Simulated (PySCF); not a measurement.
NMR shielding calculation, with input and output: C$_{3}$H$_{8}$SSi

- system: C$_{3}$H$_{8}$SSi, SMILES [SiH3]SC1CC1
- method: GIAO PBE0/pcSseg-1 NMR shielding, non-relativistic, gas phase (PySCF 2.14.0)

The geometry comes from this level: GFN2-xTB, NEB image 0 of 0 to 8. It belongs to a series of runs on one base structure; here: NEB image 0 of 0 to 8. Figures and captions count atoms from 1; the log counts them from 0 in places.

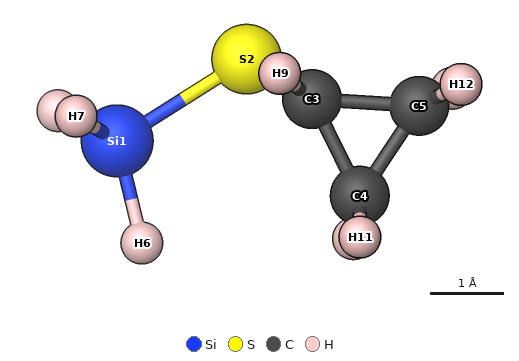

The structure (ball-and-stick view, seen at a tilt; atoms are numbered from 1 in the order of the input).

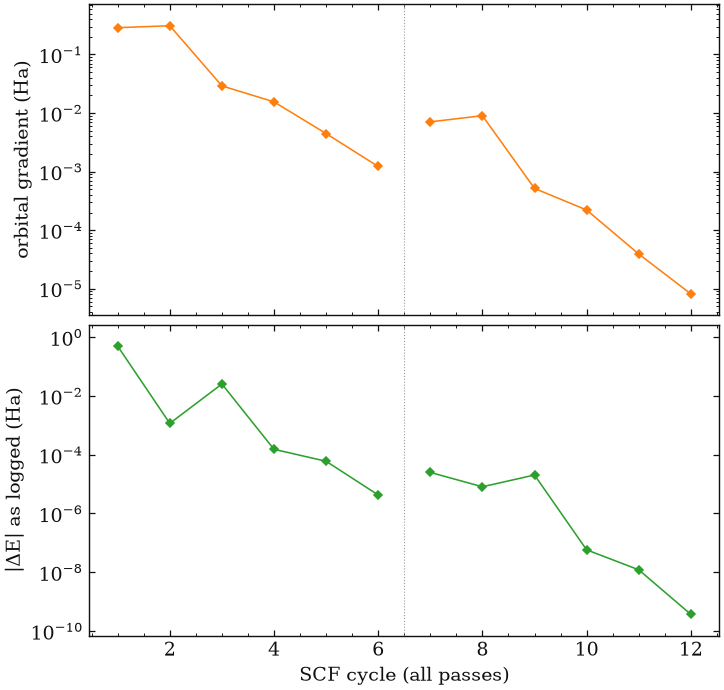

Convergence of the self-consistent field: orbital gradient and size of the energy change against the SCF cycle. The dotted line marks the change from a coarse to the final integration grid. The first 6 cycles use a coarse grid, the final grid takes over at cycle 7, and the field converges after 12 cycles in all.

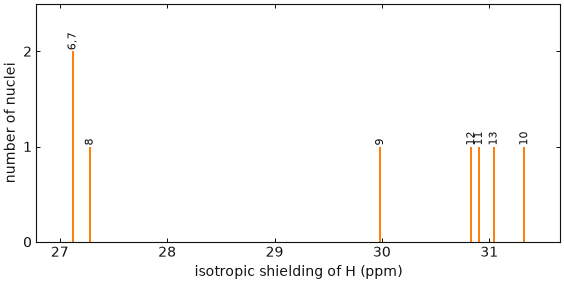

Isotropic shieldings of the hydrogen nuclei in this fixed geometry, labelled by atom number; shielding grows to the right, so chemical shift grows to the left. The least shielded is H6 (27.1 ppm), the most shielded H10 (31.3 ppm).

The input that produced these results follows, with the program's output.

**Input file**
```
{"job": {"kind": "nmr", "xc": "PBE0", "basis": "pcSseg-1", "pop": false}, "charge": 0, "multiplicity": 1}
Si    -2.357700     0.251400     0.244600
S     -0.565400     1.421500     0.304600
C      0.650200     0.097200     0.444700
C      1.023600    -0.692600    -0.769600
C      1.990100     0.292700    -0.187600
H     -2.303300    -0.613300    -0.929600
H     -2.406700    -0.557500     1.458300
H     -3.408800     1.248700     0.174200
H      0.593200    -0.404400     1.401000
H      0.547000    -0.435200    -1.703400
H      1.217800    -1.748500    -0.651100
H      2.860100    -0.072800     0.337400
H      2.155600     1.213300    -0.725100
```

The first line tells a small driver script what to run in PySCF; the rest is the geometry in Å.

Run as:
```bash
OMP_NUM_THREADS=1 python <driver script> task.json out
```

**Output**
```
coarse grid: 11472 points
cycle   1  E = -806.2897321239  dE =  4.945e-01  |g| = 2.868e-01  |ddm| = 3.215e+00
cycle   2  E = -806.2885655470  dE =  1.167e-03  |g| = 3.096e-01  |ddm| = 6.724e-01
cycle   3  E = -806.3141111324  dE = -2.555e-02  |g| = 2.909e-02  |ddm| = 3.573e-01
cycle   4  E = -806.3142640669  dE = -1.529e-04  |g| = 1.551e-02  |ddm| = 5.378e-02
cycle   5  E = -806.3143240219  dE = -5.996e-05  |g| = 4.458e-03  |ddm| = 2.203e-02
cycle   6  E = -806.3143282889  dE = -4.267e-06  |g| = 1.222e-03  |ddm| = 4.962e-03
final grid: 100272 points
cycle   7  E = -806.3456574533  dE = -2.500e-05  |g| = 7.072e-03  |ddm| = 2.412e-02
cycle   8  E = -806.3456493356  dE =  8.118e-06  |g| = 9.011e-03  |ddm| = 1.514e-02
cycle   9  E = -806.3456697209  dE = -2.039e-05  |g| = 5.164e-04  |ddm| = 9.078e-03
cycle  10  E = -806.3456697788  dE = -5.792e-08  |g| = 2.210e-04  |ddm| = 8.423e-04
cycle  11  E = -806.3456697910  dE = -1.213e-08  |g| = 3.915e-05  |ddm| = 2.354e-04
cycle  12  E = -806.3456697913  dE = -3.699e-10  |g| = 8.167e-06  |ddm| = 5.072e-05
converged SCF energy = -806.3456697913

GIAO shielding tensors (ppm)
atom      isotropic    diamagn.    paramagn.     s11        s22        s33       span
  0 Si     406.778     879.763    -472.985    360.772    401.419    458.143     97.371
  1 S      640.033    1058.113    -418.080    449.563    561.181    909.354    459.791
  2 C      170.554     252.351     -81.796    140.486    151.947    219.230     78.745
  3 C      175.349     251.649     -76.299    134.804    176.415    214.829     80.025
  4 C      176.533     254.185     -77.652    143.623    175.148    210.828     67.205
  5 H       27.095      29.717      -2.621     22.823     26.145     32.318      9.494
  6 H       27.143      29.361      -2.218     23.301     25.194     32.934      9.633
  7 H       27.279      28.765      -1.486     23.673     24.618     33.546      9.873
  8 H       29.984      32.439      -2.456     21.974     28.192     39.784     17.810
  9 H       31.327      31.563      -0.236     26.205     28.797     38.978     12.773
 10 H       30.904      31.174      -0.269     25.468     26.083     41.163     15.696
 11 H       30.832      30.606       0.226     24.794     26.259     41.444     16.650
 12 H       31.042      31.317      -0.275     24.884     28.941     39.301     14.417
```

**Key numbers**

- outcome: converged
- total energy: −806.345670 hartree
- HOMO: −6.80 eV
- LUMO: 0.33 eV
- dipole moment: 1.69 D
- isotropic shielding, Si: 406.8 ppm
- isotropic shielding, S: 640.0 ppm
- isotropic shielding, C: 170.6 to 176.5 ppm
- isotropic shielding, H: 27.1 to 31.3 ppm
- hardware: 1 CPU thread, shared host
- wall time: 36 s
- peak memory: 0.7 GiB

Hardware used: one thread of Intel Xeon at 2.5 GHz. The machine was shared with other jobs.
